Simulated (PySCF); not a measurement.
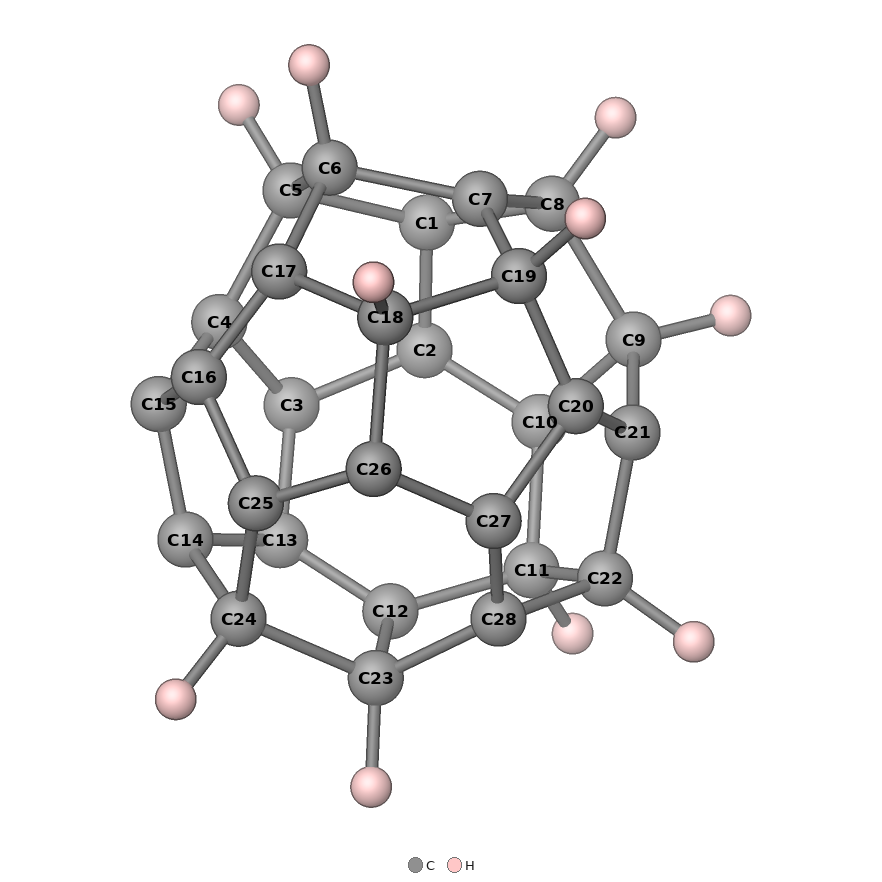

Depth is shown by fading: the farther an atom, the more it takes the colour of the background. The computed structure is the end point of a GFN2-xTB optimisation. No frequency run is at hand to confirm it as a minimum.

> What is the conformation of the ring C6–C7–C19–C18–C17?

It is between envelope and twist. The Cremer–Pople amplitude Q is 0.23 Å.

> Give the torsion angles round the ring, beginning with the bond from its second to its third atom.

10°, 5°, −19°, 24°, −20°.

Timing: the calculation behind this (38 atoms in its input) took 7.9 min (wall time) on 2 threads of Arm Neoverse N1, with a peak memory of 1.7 GiB. The host was shared, so the time is rough.
